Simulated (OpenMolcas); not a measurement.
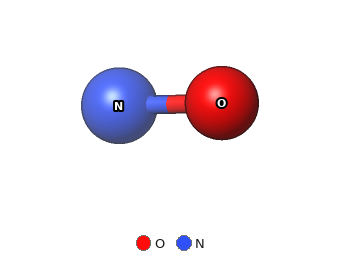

**Figure 1.** The molecule at the reference distance of 1.268 Å.

## Run report: ON⁻, relativistic diatomic calculation (part 1 of 2)

- system: ON⁻.
- method: SA-CASSCF(10,7)/XMS-CASPT2 + RASSI spin-orbit (X2C scalar, AMFI), ANO-RCC-VTZP (OpenMolcas)

**Input**
```
&GATEWAY
Coord
2
angstrom
O 0.0 0.0 0.0
N 0.0 0.0 1.2680
Basis=ANO-RCC-VTZP
Group=XY
RX2C
AMFI
ANGMom
0.0 0.0 0.0
RICD
&SEWARD
&GUESSORB
&RASSCF
FileOrb=$CurrDir/o11.orb
Symmetry=1
Spin=1
nActEl=10 0 0
Inactive=3 0
RAS2=3 4
CIRoot=6 6 1
Linear
Iterations=120 100
OrbListing=Nothing
PRWF=0.15
>>COPY $Project.RasOrb $CurrDir/o11.orb
>>COPY $Project.rasscf.h5 $CurrDir/r11.h5
&CASPT2
XMultistate=all
Imaginary=0.2
IPEA=0.25
MaxIter=40
>>COPY $Project.JobMix JOB001
&RASSCF
FileOrb=$CurrDir/o31.orb
Symmetry=1
Spin=3
nActEl=10 0 0
Inactive=3 0
RAS2=3 4
CIRoot=4 4 1
Linear
Iterations=120 100
OrbListing=Nothing
PRWF=0.15
>>COPY $Project.RasOrb $CurrDir/o31.orb
>>COPY $Project.rasscf.h5 $CurrDir/r31.h5
&CASPT2
XMultistate=all
Imaginary=0.2
IPEA=0.25
MaxIter=40
>>COPY $Project.JobMix JOB002
&RASSCF
CIOnly
FileOrb=$CurrDir/ref.orb
Symmetry=2
Spin=3
nActEl=10 0 0
Inactive=3 0
RAS2=3 4
CIRoot=4 4 1
Linear
Iterations=120 100
OrbListing=Nothing
PRWF=0.15
>>COPY $Project.RasOrb $CurrDir/o32.orb
>>COPY $Project.rasscf.h5 $CurrDir/r32.h5
&CASPT2
XMultistate=all
Imaginary=0.2
IPEA=0.25
MaxIter=40
>>COPY $Project.JobMix JOB003
&RASSCF
CIOnly
FileOrb=$CurrDir/ref.orb
Symmetry=2
Spin=1
nActEl=10 0 0
Inactive=3 0
RAS2=3 4
CIRoot=2 2 1
Linear
Iterations=120 100
OrbListing=Nothing
PRWF=0.15
>>COPY $Project.RasOrb $CurrDir/o12.orb
>>COPY $Project.rasscf.h5 $CurrDir/r12.h5
&CASPT2
XMultistate=all
Imaginary=0.2
IPEA=0.25
MaxIter=40
>>COPY $Project.JobMix JOB004
&RASSCF
CIOnly
FileOrb=$CurrDir/ref.orb
Symmetry=2
Spin=5
nActEl=10 0 0
Inactive=3 0
RAS2=3 4
CIRoot=2 2 1
Linear
Iterations=120 100
OrbListing=Nothing
PRWF=0.15
>>COPY $Project.RasOrb $CurrDir/o52.orb
>>COPY $Project.rasscf.h5 $CurrDir/r52.h5
&CASPT2
XMultistate=all
Imaginary=0.2
IPEA=0.25
MaxIter=40
>>COPY $Project.JobMix JOB005
&RASSI
Nr of JobIphs=5 6 4 4 2 2
1 2 3 4 5 6
1 2 3 4
1 2 3 4
1 2
1 2
SpinOrbit
EJob
Omega
MEES
MESO
Properties=4
'AngMom' 3 'Mltpl  1' 1 'Mltpl  1' 2 'Mltpl  1' 3
Thrs=1.0d-4
>>COPY $Project.rassi.h5 $CurrDir/so.h5
```

The first orbital files come from an earlier step.

Command:
```bash
pymolcas m.inp (one call a module block, same work directory)
```

**Log (extracts)**
```
++    Wave function specifications:
      Number of closed shell electrons           6
      Number of electrons in active shells      10
      Number of inactive orbitals                3
      Number of active orbitals                  7
      Number of secondary orbitals              50
      Spin quantum number                      0.0
      State symmetry                             1
++    Orbital specifications:
      Symmetry species                           1   2
                                                 a   b
      Frozen orbitals                            0   0
      Inactive orbitals                          3   0
      Active orbitals                            3   4
      RAS2 orbitals                              3   4
      Secondary orbitals                        26  24
      Number of basis functions                 32  28
      printout of CI-coefficients larger than  0.15 for root  1
      energy=    -129.378398
      conf/sym  111 2222     Coeff  Weight
            74  022 u22d   0.19509 0.03806
            76  022 2ud2   0.19509 0.03806
            79  022 ud22  -0.93631 0.87667
      printout of CI-coefficients larger than  0.15 for root  2
      energy=    -129.378398
      conf/sym  111 2222     Coeff  Weight
            73  022 2u2d   0.19509 0.03806
            77  022 u2d2  -0.19509 0.03806
            78  022 2022  -0.66207 0.43834
            80  022 0222   0.66207 0.43834
      printout of CI-coefficients larger than  0.15 for root  3
      energy=    -129.357251
      conf/sym  111 2222     Coeff  Weight
            73  022 2u2d   0.20826 0.04337
            77  022 u2d2   0.20826 0.04337
            78  022 2022  -0.65455 0.42844
            80  022 0222  -0.65455 0.42844
      printout of CI-coefficients larger than  0.15 for root  4
      energy=    -129.179072
      conf/sym  111 2222     Coeff  Weight
            74  022 u22d  -0.69481 0.48277
            76  022 2ud2   0.69481 0.48277
      printout of CI-coefficients larger than  0.15 for root  5
      energy=    -129.024370
      conf/sym  111 2222     Coeff  Weight
            68  ud2 2022  -0.17504 0.03064
            70  ud2 0222   0.17504 0.03064
            73  022 2u2d   0.59263 0.35121
            74  022 u22d  -0.25147 0.06324
            76  022 2ud2  -0.25147 0.06324
            77  022 u2d2  -0.59263 0.35121
            78  022 2022   0.18662 0.03483
            80  022 0222  -0.18662 0.03483
      printout of CI-coefficients larger than  0.15 for root  6
      energy=    -129.024370
      conf/sym  111 2222     Coeff  Weight
            69  ud2 ud22   0.24754 0.06128
            73  022 2u2d  -0.25147 0.06324
            74  022 u22d  -0.59263 0.35121
            76  022 2ud2  -0.59263 0.35121
            77  022 u2d2   0.25147 0.06324
            79  022 ud22  -0.26392 0.06965
      Natural orbitals and occupation numbers for root  1
      sym 1:   0.035035   1.967258   1.998719
      sym 2:   1.034637   1.034637   1.964856   1.964856
      Natural orbitals and occupation numbers for root  2
      sym 1:   0.035035   1.967258   1.998719
      sym 2:   1.034637   1.034637   1.964856   1.964856
      Natural orbitals and occupation numbers for root  3
      sym 1:   0.035479   1.964748   1.985884
      sym 2:   1.051073   1.051073   1.955871   1.955871
      Natural orbitals and occupation numbers for root  4
      sym 1:   0.026008   1.977147   1.998059
      sym 2:   1.497628   1.497628   1.501765   1.501765
      Natural orbitals and occupation numbers for root  5
      sym 1:   0.087861   1.917640   1.997426
      sym 2:   1.252606   1.252606   1.745930   1.745930
      Natural orbitals and occupation numbers for root  6
      sym 1:   0.087861   1.917640   1.997426
      sym 2:   1.252606   1.252606   1.745930   1.745930
      RASSCF energy for state  6                   -129.02437033
::    RASSCF root number  1 Total energy:   -129.37839785
::    RASSCF root number  2 Total energy:   -129.37839785
::    RASSCF root number  3 Total energy:   -129.35725128
::    RASSCF root number  4 Total energy:   -129.17907233
::    RASSCF root number  5 Total energy:   -129.02437033
::    RASSCF root number  6 Total energy:   -129.02437033
      Von Neumann Entropy (Root   1) =  1.16063
++    Wave function specifications:
      Number of closed shell electrons           2
      Number of electrons in active shells      10
      Number of inactive orbitals                1
      Number of active orbitals                  7
      Number of secondary orbitals              50
      Spin quantum number                      0.0
      State symmetry                             1
      Number of CSFs                           104
      Number of CASSCF root(s) available         6
      CASPT2 state passed to geometry opt.       6
      A file JOBMIX will be created
      This is a MULTI-STATE CASSCF reference
      Number of CI roots used                    6
      These are:                                 1   2   3   4   5   6
      Off-diagonal elements of Heff are computed
  FINAL CASPT2 RESULT:
      Reference energy:        -129.3783978471
      E2 (Non-variational):      -0.3671668079
      Shift correction:          -0.0016771981
      E2 (Variational):          -0.3688440061
      Total energy:            -129.7472418531
      Reference weight:           0.90721
  FINAL CASPT2 RESULT:
      Reference energy:        -129.3783978471
      E2 (Non-variational):      -0.3674359629
      Shift correction:          -0.0016915171
      E2 (Variational):          -0.3691274799
      Total energy:            -129.7475253270
      Reference weight:           0.90696
  FINAL CASPT2 RESULT:
      Reference energy:        -129.3572512833
      E2 (Non-variational):      -0.3612376331
      Shift correction:          -0.0015174687
      E2 (Variational):          -0.3627551018
      Total energy:            -129.7200063851
      Reference weight:           0.91007
  FINAL CASPT2 RESULT:
      Reference energy:        -129.1790723309
      E2 (Non-variational):      -0.3604274987
      Shift correction:          -0.0021188448
      E2 (Variational):          -0.3625463435
      Total energy:            -129.5416186743
      Reference weight:           0.90652
  FINAL CASPT2 RESULT:
      Reference energy:        -129.0243703341
      E2 (Non-variational):      -0.3897227436
      Shift correction:          -0.0025858036
      E2 (Variational):          -0.3923085472
      Total energy:            -129.4166788813
      Reference weight:           0.88216
  FINAL CASPT2 RESULT:
      Reference energy:        -129.0243703341
      E2 (Non-variational):      -0.3899245996
      Shift correction:          -0.0025150916
      E2 (Variational):          -0.3924396912
      Total energy:            -129.4168100253
      Reference weight:           0.88203
       Total XMS-CASPT2 energies:
::    XMS-CASPT2 Root  1     Total energy:   -129.74415673
::    XMS-CASPT2 Root  2     Total energy:   -129.74388182
::    XMS-CASPT2 Root  3     Total energy:   -129.72000639
::    XMS-CASPT2 Root  4     Total energy:   -129.54161867
::    XMS-CASPT2 Root  5     Total energy:   -129.42017568
::    XMS-CASPT2 Root  6     Total energy:   -129.42004186
++    Wave function specifications:
      Number of closed shell electrons           6
      Number of electrons in active shells      10
      Number of inactive orbitals                3
      Number of active orbitals                  7
      Number of secondary orbitals              50
      Spin quantum number                      1.0
      State symmetry                             1
      printout of CI-coefficients larger than  0.15 for root  1
      energy=    -129.409374
      conf/sym  111 2222     Coeff  Weight
            78  022 uu22  -0.97564 0.95188
      printout of CI-coefficients larger than  0.15 for root  2
      energy=    -129.179722
      conf/sym  111 2222     Coeff  Weight
            32  022 2u2u  -0.68598 0.47057
            77  022 u2u2   0.68598 0.47057
      printout of CI-coefficients larger than  0.15 for root  3
      energy=    -129.179722
      conf/sym  111 2222     Coeff  Weight
            33  022 2uu2  -0.68598 0.47057
            76  022 u22u  -0.68598 0.47057
      printout of CI-coefficients larger than  0.15 for root  4
      energy=    -129.174689
      conf/sym  111 2222     Coeff  Weight
            32  022 2u2u   0.70173 0.49242
            77  022 u2u2   0.70173 0.49242
      Natural orbitals and occupation numbers for root  1
      sym 1:   0.035743   1.967757   1.997529
      sym 2:   1.025821   1.025821   1.973664   1.973664
      Natural orbitals and occupation numbers for root  2
      sym 1:   0.024395   1.978951   1.997739
      sym 2:   1.498790   1.498790   1.500667   1.500667
      Natural orbitals and occupation numbers for root  3
      sym 1:   0.024395   1.978951   1.997739
      sym 2:   1.498790   1.498790   1.500667   1.500667
      Natural orbitals and occupation numbers for root  4
      sym 1:   0.024354   1.978386   1.997088
      sym 2:   1.499138   1.499138   1.500948   1.500948
      RASSCF energy for state  4                   -129.17468911
::    RASSCF root number  1 Total energy:   -129.40937426
::    RASSCF root number  2 Total energy:   -129.17972197
::    RASSCF root number  3 Total energy:   -129.17972197
::    RASSCF root number  4 Total energy:   -129.17468911
      Von Neumann Entropy (Root   1) =  1.15445
++    Wave function specifications:
      Number of closed shell electrons           2
      Number of electrons in active shells      10
      Number of inactive orbitals                1
      Number of active orbitals                  7
      Number of secondary orbitals              50
      Spin quantum number                      1.0
      State symmetry                             1
      Number of CSFs                           102
      Number of CASSCF root(s) available         4
      CASPT2 state passed to geometry opt.       4
      A file JOBMIX will be created
      This is a MULTI-STATE CASSCF reference
      Number of CI roots used                    4
      These are:                                 1   2   3   4
      Off-diagonal elements of Heff are computed
  FINAL CASPT2 RESULT:
      Reference energy:        -129.4093742641
      E2 (Non-variational):      -0.3660311773
      Shift correction:          -0.0021705549
      E2 (Variational):          -0.3682017322
      Total energy:            -129.7775759963
      Reference weight:           0.90285
  FINAL CASPT2 RESULT:
      Reference energy:        -129.1797219749
      E2 (Non-variational):      -0.3463585190
      Shift correction:          -0.0012923726
      E2 (Variational):          -0.3476508916
      Total energy:            -129.5273728665
      Reference weight:           0.91753
  FINAL CASPT2 RESULT:
      Reference energy:        -129.1797219749
      E2 (Non-variational):      -0.3463527775
      Shift correction:          -0.0012915299
      E2 (Variational):          -0.3476443074
      Total energy:            -129.5273662823
      Reference weight:           0.91753
  FINAL CASPT2 RESULT:
      Reference energy:        -129.1746891076
      E2 (Non-variational):      -0.3460130251
      Shift correction:          -0.0012315672
      E2 (Variational):          -0.3472445922
      Total energy:            -129.5219336998
      Reference weight:           0.91788
       Total XMS-CASPT2 energies:
::    XMS-CASPT2 Root  1     Total energy:   -129.77757600
::    XMS-CASPT2 Root  2     Total energy:   -129.52737401
::    XMS-CASPT2 Root  3     Total energy:   -129.52736514
::    XMS-CASPT2 Root  4     Total energy:   -129.52193370
++    Wave function specifications:
      Number of closed shell electrons           6
      Number of electrons in active shells      10
      Number of inactive orbitals                3
      Number of active orbitals                  7
      Number of secondary orbitals              50
      Spin quantum number                      1.0
      State symmetry                             2
      printout of CI-coefficients larger than  0.15 for root  1
      energy=    -129.122020
      conf/sym  111 2222     Coeff  Weight
            87  02u 2u22   0.43487 0.18911
            96  0u2 2u22  -0.83816 0.70251
           107  0u2 u222  -0.21846 0.04772
      printout of CI-coefficients larger than  0.15 for root  2
      energy=    -129.122020
      conf/sym  111 2222     Coeff  Weight
            96  0u2 2u22  -0.21846 0.04772
           104  02u u222  -0.43487 0.18911
           107  0u2 u222   0.83816 0.70251
      printout of CI-coefficients larger than  0.15 for root  3
      energy=    -128.921992
      conf/sym  111 2222     Coeff  Weight
            59  u22 uu2d   0.24253 0.05882
            62  u22 uud2   0.23380 0.05466
            63  u22 u022  -0.56401 0.31810
            70  u22 022u   0.15004 0.02251
            72  u22 0u22  -0.66862 0.44705
      printout of CI-coefficients larger than  0.15 for root  4
      energy=    -128.921992
      conf/sym  111 2222     Coeff  Weight
            27  u22 20u2   0.15004 0.02251
            59  u22 uu2d  -0.23380 0.05466
            62  u22 uud2   0.24253 0.05882
            63  u22 u022   0.66862 0.44705
            72  u22 0u22  -0.56401 0.31810
      Natural orbitals and occupation numbers for root  1
      sym 1:   0.026999   1.001014   1.979857
      sym 2:   1.994372   1.014109   1.999275   1.984373
      Natural orbitals and occupation numbers for root  2
      sym 1:   0.026999   1.001014   1.979857
      sym 2:   1.014109   1.994372   1.984373   1.999275
      Natural orbitals and occupation numbers for root  3
      sym 1:   1.006362   1.979941   1.993422
      sym 2:   0.133126   1.034004   1.965294   1.887852
      Natural orbitals and occupation numbers for root  4
      sym 1:   1.006362   1.979941   1.993422
      sym 2:   1.034004   0.133126   1.887852   1.965294
      RASSCF energy for state  4                   -128.92199242
::    RASSCF root number  1 Total energy:   -129.12201985
::    RASSCF root number  2 Total energy:   -129.12201985
::    RASSCF root number  3 Total energy:   -128.92199242
::    RASSCF root number  4 Total energy:   -128.92199242
      Von Neumann Entropy (Root   1) =  1.11069
++    Wave function specifications:
      Number of closed shell electrons           2
      Number of electrons in active shells      10
      Number of inactive orbitals                1
      Number of active orbitals                  7
      Number of secondary orbitals              50
      Spin quantum number                      1.0
      State symmetry                             2
      Number of CSFs                           108
      Number of CASSCF root(s) available         4
      CASPT2 state passed to geometry opt.       4
      A file JOBMIX will be created
      This is a MULTI-STATE CASSCF reference
      Number of CI roots used                    4
      These are:                                 1   2   3   4
      Off-diagonal elements of Heff are computed
  FINAL CASPT2 RESULT:
      Reference energy:        -129.1220198571
      E2 (Non-variational):      -0.3978122500
      Shift correction:          -0.0028024414
      E2 (Variational):          -0.4006146913
      Total energy:            -129.5226345485
      Reference weight:           0.88413
  FINAL CASPT2 RESULT:
      Reference energy:        -129.1220198571
      E2 (Non-variational):      -0.3978122490
      Shift correction:          -0.0028024413
      E2 (Variational):          -0.4006146903
      Total energy:            -129.5226345474
      Reference weight:           0.88413
  FINAL CASPT2 RESULT:
      Reference energy:        -128.9219924285
      E2 (Non-variational):      -0.4263042401
      Shift correction:           0.0043056061
      E2 (Variational):          -0.4219986340
      Total energy:            -129.343991062SPIN-FREE ENERGIES:
  (Shifted by EMIN (a.u.) =       -129.7775759966)
 SF State       Relative EMIN(au)   Rel lowest level(eV)    D:o, cm**(-1)      Abs_M
     7             0.0000000000        0.0000000000              0.0000         0.0
     1             0.0334192706        0.9093846796           7334.6821         2.0
     2             0.0336941731        0.9168651593           7395.0162         2.0
     3             0.0575696113        1.5665489300          12635.0692         0.0
     4             0.2359573224        6.4207258363          51786.6463         0.0
     8             0.2502019847        6.8083428461          54912.9884         2.0
     9             0.2502108596        6.8085843436          54914.9362         2.0
    11             0.2553471889        6.9483509849          56042.2302         1.0
    12             0.2553471901        6.9483510157          56042.2304         1.0
    10             0.2556422970        6.9563812849          56106.9989         0.0
    15             0.3226497248        8.7797462824          70813.4294         1.0
    16             0.3226497259        8.7797463128          70813.4296         1.0
     5             0.3574003195        9.7253581376          78440.3034         2.0
     6             0.3575341364        9.7289994818          78469.6728         2.0
    13             0.4331791922       11.7874063132          95071.8435         1.0
    14             0.4331791933       11.7874063420          95071.8438         1.0
    17             0.5581721079       15.1886368187         122504.6176         1.0
    18             0.5581721654       15.1886383852         122504.6302         1.0
```

(Continued in part 2.) Outcome of the run: converged; components of a degenerate state are split by 60 cm⁻¹; whether the anion is bound against detachment isn't tested.

Timing: the OpenMolcas run behind this (2 atoms in its input) took 22 s of wall time on one thread of Arm Neoverse V2. The host was shared with other jobs.
